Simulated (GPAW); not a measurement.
# How the smearing moves the magnetism of 1 ML Co on Os(0001), fcc site, 2 substrate layers

Wanted: the cheapest choice of the smearing that holds the magnetic results of 1 ML Co on Os(0001), fcc site, 2 substrate layers.

Main program and level: GPAW 26.7.0; LDA; plane waves with GPAW's PAW setups, scalar-relativistic.

**1. Starting point**

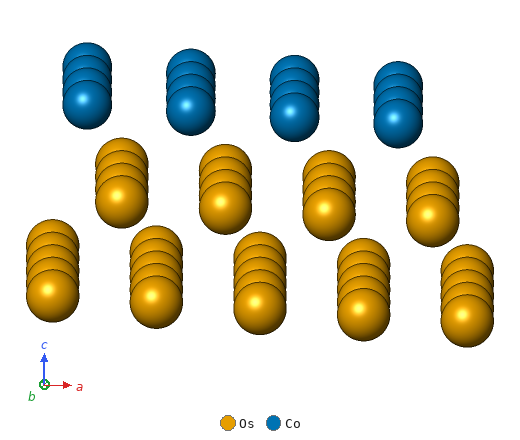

The cell as given, nearly edge on (osmium orange, cobalt blue). 4×4×1 cells are drawn. Some periodic images of atoms are drawn too.

The cell holds 3 atoms: 2 Os and 1 Co. Its edges and angles: a = 2.734 Å, b = 2.734 Å, c = 18.247 Å, α = 90.0°, β = 90.0°, γ = 120.0°. pseudomorphic film on the substrate's lattice, hard-sphere layer spacings, unrelaxed, 14 A of vacuum. Vacuum lies along c.

**2. Rung 1 (width 0.4 eV), start ferro +**

A wide smearing converges easily but acts like a high temperature on the moments; each rung narrows it.

order1.py reads:

```python
import json
import numpy as np
from ase import Atoms
from ase.parallel import paropen, parprint
from gpaw import GPAW

atoms = Atoms(['Os', 'Os', 'Co'],
    cell=[[2.7341, 0.0, 0.0],
         [-1.36705, 2.3678, 0.0],
         [0.0, 0.0, 18.247237]],
    scaled_positions=[[0.0, 0.0, 0.38362],
         [0.666667, 0.333333, 0.501986],
         [0.333333, 0.666667, 0.61638]],
    pbc=True,
    magmoms=[0.0, 0.0, 2.0])
atoms.calc = GPAW(mode={'name': 'pw', 'ecut': 550},
    xc='LDA',
    kpts={'size': (12, 12, 1), 'gamma': True},
    occupations={'name': 'fermi-dirac', 'width': 0.4},
    convergence={'density': 1e-05, 'energy': 1e-05},
    maxiter=200,
    symmetry={'tolerance': 1e-4},
    txt='order1.txt')
e = atoms.get_potential_energy(force_consistent=True)
res = {'free_energy': e, 'energy_sigma0': atoms.get_potential_energy(), 'fermi_energy': atoms.calc.get_fermi_level()}
res['moments'] = atoms.get_magnetic_moments().tolist()
res['total'] = atoms.get_magnetic_moment()
parprint('site moments (muB):', np.round(res['moments'], 3))
parprint(f"total moment: {res['total']:.3f} muB")
parprint(f'free energy: {e:.6f} eV')
atoms.calc.write('order1.gpw')
with paropen('results.json', 'w') as f:
    json.dump(res, f)
```

Launch:

```sh
$ OMP_NUM_THREADS=1 mpirun -n 4 gpaw python order1.py > order1.log
```

Numbers of over 12 decimals in the logs are rounded to 6 here.

Output:

```text
site moments (muB): [-0.025  0.009  0.963]
total moment: 0.966 muB
free energy: -32.575171 eV

--- order1.txt ---
Input parameters:
  mode=PW(ecut=550),
  convergence={'density': 1e-05, 'energy': 1e-05},
  kpts=MonkhorstPack(size=(12, 12, 1), gamma=True),
  maxiter=200,
  occupations=Occupations(name='fermi-dirac', width=0.4),
  symmetry=Symmetry(tolerance=0.0001),
  xc=XC(name='LDA')

Diagonalizing LCAO Hamiltonian
Converting LCAO to pw mode

        Co

           Os

       Os

Atoms  # Å, Bohr magnetons
|   | symbol |         x |        y |         z |    initial magnetic moments |
|---|--------|-----------|----------|-----------|-----------------------------|
| 0 |     Os |  0.000000 | 0.000000 |  7.000005 | ( 0.0000,  0.0000,  0.0000) |
| 1 |     Os |  1.367051 | 0.789266 |  9.159858 | ( 0.0000,  0.0000,  0.0000) |
| 2 |     Co | -0.000001 | 1.578534 | 11.247232 | ( 0.0000,  0.0000,  2.0000) |

Unit cell  # Å
| periodic |         x |        y |         z |   lengths |     angles |
|----------|-----------|----------|-----------|-----------|------------|
|      yes |  2.734100 | 0.000000 |  0.000000 |  2.734100 |  90.000000 |
|      yes | -1.367050 | 2.367800 |  0.000000 |  2.734100 |  90.000000 |
|      yes |  0.000000 | 0.000000 | 18.247237 | 18.247237 | 120.000001 |

Number of symmetries: 6

BZ-sampling:
  Number of BZ points: 144
  Number of IBZ points: 19

  Monkhorst-Pack size: [12, 12, 1]
  Monkhorst-Pack shift: [0.041667, 0.041667, 0.0]

Plane wave coefficients: 3492
Cutoff: 550.0 eV

Spin-components: 2 (collinear spins)
Bands:           28
Projectors:      18
Spin-degeneracy: 1
Datatype:        complex128

Parallelization:
  kpt:    4
  domain: 1
  band:   1

Density:
  Valence electrons: 37.0
  Components: 2
  Grid points: [ 15  15 100]
  Charge: 0.0  # |e|

Potential:
  Grid points: [ 15  15 100]

[... setups left out ...]
Reference energy: -975152.569605  # eV

eigensolver:
  PPCG
  Converge bands: occupied
  niter=2

density mixing:
  MSR1-Mixer
  Pratt-step length: 0.05
  Maximum mixing coefficient: 0.75
  Old densities: 10
  SVD Regularization: 0.005
  Good broyden scale: 1.0
  Trust region scale: 1.0
  Backstep threshold: 4.0
  History deletion threshold: 6.0
  Fourier metric: weight=20.0, sigma=0.015

occupation numbers:
  Fermi-Dirac:
    width: 0.4000  # eV

poisson solver:
  ecut: 4400.0  # eV

xc functional:
  name: None

convergence criteria:
- Maximum integral of absolute [dens]ity change: 1e-05 electrons / valence electron
- Maximum [total energy] change in last 3 cyles: 1e-05 eV / valence electron
- Maximum integral of absolute [eigenst]ate change: 4e-08 eV^2 / valence electron
maximum number of iterations: 200

SCF iterations
|iter     |      energy | eigst |  dens |  magmom |
|---------|-------------|-------|-------|---------|
|iter:   1|       0s |  -33.794274 | +0.38 |       |  +2.0016|
|iter:   2|       1s |  -36.354157 | -0.77 | -0.83 |  +1.9350|
|iter:   3|       1s |  -32.308822 | -1.20 | -0.76 |  +1.9588|
|iter:   4|       2s |  -31.941935 | -1.68 | -1.06 |  +1.8750|
|iter:   5|       3s |  -31.601357 | -1.50 | -1.25 |  +1.7838|
|iter:   6|       4s |  -31.561553 | -2.50 | -1.40 |  +1.7548|
|iter:   7|       5s |  -31.493819 | -2.45 | -1.45 |  +1.6845|
|iter:   8|       6s |  -31.466963 | -2.36 | -1.59 |  +1.5968|
|iter:   9|       7s |  -31.464741 | -3.50 | -1.73 |  +1.5478|
|iter:  10|       8s |  -31.459564 | -2.97 | -1.84 |  +1.4579|
|iter:  11|       9s |  -31.458088 | -3.26 | -2.10 |  +1.3789|
|iter:  12|       9s |  -31.466406 | -3.30 | -2.19 |  +1.2762|
|iter:  13|      10s |  -31.459095 | -3.50 | -2.33 |  +1.2050|
|iter:  14|      11s |  -31.449238 | -3.34 | -2.58 |  +1.1190|
|iter:  15|      12s |  -31.448094 | -3.59 | -2.55 |  +1.0349|
|iter:  16|      13s |  -31.443300 | -4.09 | -2.76 |  +0.9868|
|iter:  17|      14s |  -31.440936 | -4.89 | -3.13 |  +0.9728|
|iter:  18|      15s |  -31.440058 | -5.47 | -3.58 |  +0.9677|
|iter:  19|      16s |  -31.440193 | -6.01 | -3.78 |  +0.9670|
|iter:  20|      16s |  -31.439925c| -6.98 | -4.09 |  +0.9661|
|iter:  21|      17s |  -31.439895c| -7.61c| -4.51 |  +0.9655|
|iter:  22|      18s |  -31.439883c| -7.52c| -4.89 |  +0.9655|
|iter:  23|      18s |  -31.439890c| -7.83c| -5.02c|  +0.9656|

Converged in 23 steps
Energy contributions relative to reference atoms: (reference = -975152.569605)

Energy contributions:
  Kinetic:          -4.963800
  Coulomb:           2.682933
  Zero:             -0.483399
  External:          0.000000
  Xc:              -27.540342
  Entropy:          -2.270563
  Spinorbit:         0.000000
  ----------------------------
  Free energy:     -32.575171
  Extrapolated:    -31.439890

dipole moment: (-3.199371, -9.434785, 0.027419)  # |e|*Ang

Total magnetic moment: (0.000000, 0.000000, 0.965644)

Local magnetic moments
|        x |        y |         z |
|----------|----------|-----------|
| 0.000000 | 0.000000 | -0.024783 |  # Os   0
| 0.000000 | 0.000000 |  0.008587 |  # Os   1
| 0.000000 | 0.000000 |  0.962635 |  # Co   2

Fermi level: 1.114
Eigenvalues  # (at kpt = [-0.000, -0.000, 0.000])
| band index |      eig [eV] | occ [0-1] |      eig [eV] | occ [0-1] |
|------------|---------------|-----------|---------------|-----------|
|          0 |       -45.080 |     1.000 |       -45.082 |     1.000 |
|        ... |               |           |               |           |
|         12 |        -1.287 |     0.998 |        -1.266 |     0.997 |
|         13 |        -1.287 |     0.998 |        -1.266 |     0.997 |
|         14 |        -0.981 |     0.995 |        -0.353 |     0.975 |
|         15 |        -0.673 |     0.989 |         0.083 |     0.929 |
|         16 |        -0.673 |     0.989 |         0.083 |     0.929 |
|         17 |         0.201 |     0.908 |         0.417 |     0.851 |
|         18 |         0.201 |     0.908 |         1.015 |     0.562 |
|         19 |         0.217 |     0.904 |         1.015 |     0.562 |
|         20 |         1.210 |     0.441 |         1.326 |     0.371 |
|         21 |         1.210 |     0.441 |         1.326 |     0.371 |
|         22 |         1.652 |     0.207 |         1.699 |     0.188 |
|         23 |         2.719 |     0.018 |         2.772 |     0.016 |
|         24 |         2.719 |     0.018 |         2.772 |     0.016 |
|         25 |         5.973 |     0.000 |         5.995 |     0.000 |
|         26 |         6.563 |     0.000 |         6.575 |     0.000 |
|         27 |         7.547 |     0.000 |         7.575 |     0.000 |

No gap
No difference between direct/indirect transitions
```

The job ended after 25 s (4 MPI ranks of Intel Xeon Platinum 8488C (Sapphire Rapids), shared host; peak memory 0.88 GiB).

Spin moment in the augmentation sphere by atom:

| atom | spin moment in the augmentation sphere (μB) |
| --- | --- |
| Os1 | -0.025 |
| Os2 | 0.009 |
| Co3 | 0.963 |

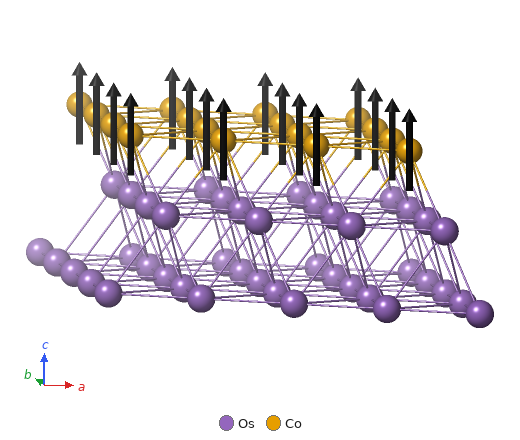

Spin moment in the augmentation sphere as arrows, the longest 0.963 μB. Up and down stand for the sign. Arrows give size and sign along the axis of quantisation, drawn up and down the page. 4×4×1 cells are drawn. Some periodic images of atoms are drawn too.

This step gave:

- magnetization: 0.9656 μB
- final state: ferromagnetic

After 23 cycles the largest moment stands at 0.963 μB.

**3. Rung 1 (width 0.4 eV), start antiferro q=(0,1/2,0) +-**

The second start gives the energy difference between the two end states, the quantity that is followed up the ladder. Its q is in fractions of the reciprocal vectors of the first run's cell.

order2.py reads:

```python
import json
import numpy as np
from ase import Atoms
from ase.parallel import paropen, parprint
from gpaw import GPAW

atoms = Atoms(['Os', 'Os', 'Os', 'Os', 'Co', 'Co'],
    cell=[[2.7341, 0.0, 0.0],
         [-2.7341, 4.7356, 0.0],
         [0.0, 0.0, 18.247237]],
    scaled_positions=[[0.0, 0.0, 0.38362],
         [0.0, 0.5, 0.38362],
         [0.666667, 0.1666665, 0.501986],
         [0.666667, 0.6666665, 0.501986],
         [0.333333, 0.3333335, 0.61638],
         [0.333333, 0.8333335, 0.61638]],
    pbc=True,
    magmoms=[0.0, 0.0, 0.0, 0.0, 2.0, -2.0])
atoms.calc = GPAW(mode={'name': 'pw', 'ecut': 550},
    xc='LDA',
    kpts={'size': (12, 6, 1), 'gamma': True},
    occupations={'name': 'fermi-dirac', 'width': 0.4},
    convergence={'density': 1e-05, 'energy': 1e-05},
    maxiter=200,
    symmetry={'tolerance': 1e-4},
    txt='order2.txt')
e = atoms.get_potential_energy(force_consistent=True)
res = {'free_energy': e, 'energy_sigma0': atoms.get_potential_energy(), 'fermi_energy': atoms.calc.get_fermi_level()}
res['moments'] = atoms.get_magnetic_moments().tolist()
res['total'] = atoms.get_magnetic_moment()
parprint('site moments (muB):', np.round(res['moments'], 3))
parprint(f"total moment: {res['total']:.3f} muB")
parprint(f'free energy: {e:.6f} eV')
atoms.calc.write('order2.gpw')
with paropen('results.json', 'w') as f:
    json.dump(res, f)
```

Launch:

```sh
$ OMP_NUM_THREADS=1 mpirun -n 4 gpaw python order2.py > order2.log
```

Output:

```text
site moments (muB): [-0.006  0.006  0.001 -0.001  0.51  -0.51 ]
total moment: 0.000 muB
free energy: -65.134882 eV

--- order2.txt ---
Input parameters:
  mode=PW(ecut=550),
  convergence={'density': 1e-05, 'energy': 1e-05},
  kpts=MonkhorstPack(size=(12, 6, 1), gamma=True),
  maxiter=200,
  occupations=Occupations(name='fermi-dirac', width=0.4),
  symmetry=Symmetry(tolerance=0.0001),
  xc=XC(name='LDA')

Diagonalizing LCAO Hamiltonian
Converting LCAO to pw mode

          Co
            Co

             Os
               Os

         Os
           Os

Atoms  # Å, Bohr magnetons
|   | symbol |         x |        y |         z |    initial magnetic moments |
|---|--------|-----------|----------|-----------|-----------------------------|
| 0 |     Os |  0.000000 | 0.000000 |  7.000005 | ( 0.0000,  0.0000,  0.0000) |
| 1 |     Os | -1.367050 | 2.367800 |  7.000005 | ( 0.0000,  0.0000,  0.0000) |
| 2 |     Os |  1.367051 | 0.789266 |  9.159858 | ( 0.0000,  0.0000,  0.0000) |
| 3 |     Os |  0.000001 | 3.157066 |  9.159858 | ( 0.0000,  0.0000,  0.0000) |
| 4 |     Co | -0.000001 | 1.578534 | 11.247232 | ( 0.0000,  0.0000,  2.0000) |
| 5 |     Co | -1.367051 | 3.946334 | 11.247232 | ( 0.0000,  0.0000, -2.0000) |

Number of symmetries: 1

BZ-sampling:
  Number of BZ points: 72
  Number of IBZ points: 38

  Monkhorst-Pack size: [12, 6, 1]
  Monkhorst-Pack shift: [0.041667, 0.083333, 0.0]

Plane wave coefficients: 6984
Cutoff: 550.0 eV

Spin-components: 2 (collinear spins)
Bands:           49
Projectors:      36
Spin-degeneracy: 1
Datatype:        complex128

Parallelization:
  kpt:    4
  domain: 1
  band:   1

[...]
Converged in 32 steps
Energy contributions relative to reference atoms: (reference = -1950305.139210)

Energy contributions:
  Kinetic:         -11.503569
  Coulomb:           6.687871
  Zero:             -0.965590
  External:          0.000000
  Xc:              -54.680352
  Entropy:          -4.673242
  Spinorbit:         0.000000
  ----------------------------
  Free energy:     -65.134882
  Extrapolated:    -62.798261

dipole moment: (-6.391718, -18.873458, 0.053148)  # |e|*Ang

Total magnetic moment: (0.000000, 0.000000, 0.000303)

Local magnetic moments
|        x |        y |         z |
|----------|----------|-----------|
| 0.000000 | 0.000000 | -0.006447 |  # Os   0
| 0.000000 | 0.000000 |  0.006439 |  # Os   1
| 0.000000 | 0.000000 |  0.001147 |  # Os   2
| 0.000000 | 0.000000 | -0.001145 |  # Os   3
| 0.000000 | 0.000000 |  0.510497 |  # Co   4
| 0.000000 | 0.000000 | -0.510200 |  # Co   5

Fermi level: 1.105
Eigenvalues  # (at kpt = [-0.000, 0.000, 0.000])
| band index |      eig [eV] | occ [0-1] |      eig [eV] | occ [0-1] |
|------------|---------------|-----------|---------------|-----------|
|          0 |       -45.278 |     1.000 |       -45.278 |     1.000 |
|        ... |               |           |               |           |
|         28 |        -0.392 |     0.977 |        -0.391 |     0.977 |
|         29 |        -0.292 |     0.971 |        -0.292 |     0.971 |
|         30 |        -0.230 |     0.966 |        -0.230 |     0.966 |
|         31 |         0.297 |     0.883 |         0.297 |     0.883 |
[...]
|         41 |         2.256 |     0.053 |         2.256 |     0.053 |
|         42 |         2.450 |     0.034 |         2.450 |     0.034 |
|         43 |         2.733 |     0.017 |         2.733 |     0.017 |
|        ... |               |           |               |           |
|         48 |         5.473 |     0.000 |         5.473 |     0.000 |

No gap
No difference between direct/indirect transitions
```

Run time: 3.5 min. Hardware: 4 MPI ranks; peak memory 1.5 GiB.

Spin moment in the augmentation sphere by atom:

| atom | spin moment in the augmentation sphere (μB) |
| --- | --- |
| Os1 | -0.006 |
| Os2 | 0.006 |
| Os3 | 0.001 |
| Os4 | -0.001 |
| Co5 | 0.510 |
| Co6 | -0.510 |

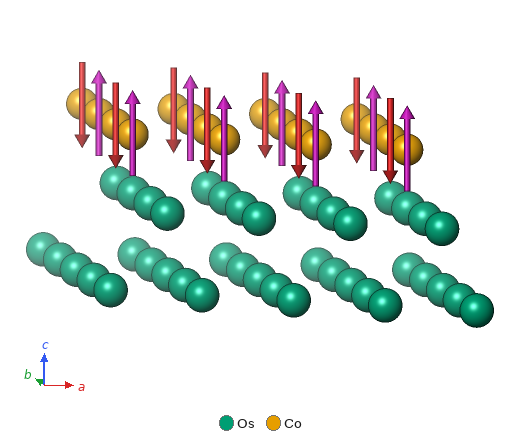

Spin moment in the augmentation sphere as arrows, the longest 0.510 μB. Up and down stand for the sign. Arrows give size and sign along the axis of quantisation, drawn up and down the page. The two directions have two colours. 4×2×1 cells are drawn. Some periodic images of atoms are drawn too.

Numbers from this step:

| Property | Result |
| --- | --- |
| magnetization | 0 μB |
| final state | antiferromagnetic |

This start lies +7.7 meV a seeded atom from the first; its largest moment is 0.510 μB.

**4. Rung 2 (width 0.2 eV), start ferro +**

order1.py is the script of step 2 with these lines changed:

```diff
@@ -18,3 +18,3 @@
     kpts={'size': (12, 12, 1), 'gamma': True},
-    occupations={'name': 'fermi-dirac', 'width': 0.4},
+    occupations={'name': 'fermi-dirac', 'width': 0.2},
     convergence={'density': 1e-05, 'energy': 1e-05},
```

Launch:

```sh
$ OMP_NUM_THREADS=1 mpirun -n 4 gpaw python order1.py > order1.log
```

Output:

```text
site moments (muB): [-0.099  0.011  1.487]
total moment: 1.392 muB
free energy: -31.739829 eV

--- order1.txt ---
Input parameters:
  mode=PW(ecut=550),
  convergence={'density': 1e-05, 'energy': 1e-05},
  kpts=MonkhorstPack(size=(12, 12, 1), gamma=True),
  maxiter=200,
  occupations=Occupations(name='fermi-dirac', width=0.2),
  symmetry=Symmetry(tolerance=0.0001),
  xc=XC(name='LDA')

Diagonalizing LCAO Hamiltonian
[...]
|         13 |        -1.275 |     1.000 |        -1.256 |     1.000 |
|         14 |        -1.177 |     1.000 |        -0.217 |     0.999 |
[...]
|         24 |         2.730 |     0.000 |         2.790 |     0.000 |
|         25 |         5.963 |     0.000 |         5.994 |     0.000 |
|         26 |         6.558 |     0.000 |         6.574 |     0.000 |
|         27 |         7.533 |     0.000 |         7.573 |     0.000 |

No gap
No difference between direct/indirect transitions

[key lines of the parts left out:]
Free energy:     -31.739829
Converged in 22 steps
dipole moment: (-3.199794, -9.440622, 0.028526)  # |e|*Ang
Fermi level: 1.147
```

Wall time 23 s (4 MPI ranks); peak memory 0.88 GiB.

Read from the output:

```yaml
magnetization: 1.392 μB
final_state: ferromagnetic
largest_moment: 1.487 μB
```

The largest moment moves by +0.52 μB from rung 1, at 0.93 times its CPU time.

**5. Rung 2 (width 0.2 eV), start antiferro q=(0,1/2,0) +-**

order2.py is the script of step 3 with these lines changed:

```diff
@@ -21,3 +21,3 @@
     kpts={'size': (12, 6, 1), 'gamma': True},
-    occupations={'name': 'fermi-dirac', 'width': 0.4},
+    occupations={'name': 'fermi-dirac', 'width': 0.2},
     convergence={'density': 1e-05, 'energy': 1e-05},
```

Launch:

```sh
$ OMP_NUM_THREADS=1 mpirun -n 4 gpaw python order2.py > order2.log
```

Output:

```text
site moments (muB): [-0.029  0.029  0.009 -0.009  1.144 -1.144]
total moment: -0.000 muB
free energy: -63.373430 eV

--- order2.txt ---
Input parameters:
  mode=PW(ecut=550),
  convergence={'density': 1e-05, 'energy': 1e-05},
  kpts=MonkhorstPack(size=(12, 6, 1), gamma=True),
  maxiter=200,
  occupations=Occupations(name='fermi-dirac', width=0.2),
  symmetry=Symmetry(tolerance=0.0001),
  xc=XC(name='LDA')

[...]
|         31 |         0.134 |     0.994 |         0.134 |     0.994 |
[...]
|         41 |         2.282 |     0.003 |         2.282 |     0.003 |
|         42 |         2.468 |     0.001 |         2.468 |     0.001 |
|         43 |         2.739 |     0.000 |         2.739 |     0.000 |
|        ... |               |           |               |           |
|         48 |         5.485 |     0.000 |         5.485 |     0.000 |

No gap
No difference between direct/indirect transitions

[key lines of the parts left out:]
Free energy:     -63.373430
Converged in 28 steps
dipole moment: (-6.389120, -18.886104, 0.055792)  # |e|*Ang
Fermi level: 1.143
```

The job ended after 3.2 min (4 MPI ranks; peak memory 1.6 GiB; 13 min of CPU time).

Read from the output:

```yaml
magnetization: 0 μB
final_state: antiferromagnetic
largest_moment: 1.144 μB
```

This start lies +53.1 meV a seeded atom from the first, a change of +45.4 meV since rung 1; its largest moment is 1.14 μB.

**6. Rung 3 (width 0.1 eV), start ferro +**

order1.py is the script of step 4 with these lines changed:

```diff
@@ -18,3 +18,3 @@
     kpts={'size': (12, 12, 1), 'gamma': True},
-    occupations={'name': 'fermi-dirac', 'width': 0.2},
+    occupations={'name': 'fermi-dirac', 'width': 0.1},
     convergence={'density': 1e-05, 'energy': 1e-05},
```

Launch:

```sh
$ OMP_NUM_THREADS=1 mpirun -n 4 gpaw python order1.py > order1.log
```

Output:

```text
site moments (muB): [-1.620e-01  1.000e-03  1.532e+00]
total moment: 1.352 muB
free energy: -31.543304 eV

--- order1.txt ---
Input parameters:
  mode=PW(ecut=550),
  convergence={'density': 1e-05, 'energy': 1e-05},
  kpts=MonkhorstPack(size=(12, 12, 1), gamma=True),
  maxiter=200,
  occupations=Occupations(name='fermi-dirac', width=0.1),
  symmetry=Symmetry(tolerance=0.0001),
  xc=XC(name='LDA')

[...]
|         13 |        -1.267 |     1.000 |        -1.271 |     1.000 |
|         14 |        -1.186 |     1.000 |        -0.204 |     1.000 |
[...]
|         24 |         2.741 |     0.000 |         2.775 |     0.000 |
|         25 |         5.964 |     0.000 |         5.997 |     0.000 |
|         26 |         6.557 |     0.000 |         6.573 |     0.000 |
|         27 |         7.532 |     0.000 |         7.573 |     0.000 |

No gap
No difference between direct/indirect transitions

[key lines of the parts left out:]
Free energy:     -31.543304
Converged in 22 steps
dipole moment: (-3.195663, -9.443845, 0.026878)  # |e|*Ang
Fermi level: 1.151
```

Elapsed: 22 s, on 4 MPI ranks; peak memory 0.89 GiB.

Read from the output:

| Item | Value |
| --- | --- |
| magnetization | 1.352 μB |
| final state | ferromagnetic |
| largest moment | 1.532 μB |

The largest moment moves by +0.04 μB from rung 2, at 0.97 times its CPU time.

(Continued in part 2 of 2.)

[Logs and program files are shortened in this print: banners, set-up blocks, solver, clock and traceback lines can be left out without a mark of their own.]

[Logs are printed without paths, hosts, clocks, repeated set-up lines and the standing remarks that a program may print on its own settings, such as how far it seeks lower states.]

[Hosts, paths, dates, database ids (printed as entryN), source tags and the programs' standing remarks are cut or masked in the printed files.]

[Where a cell is said to come from a database of computed structures, the database is the Materials Project.]
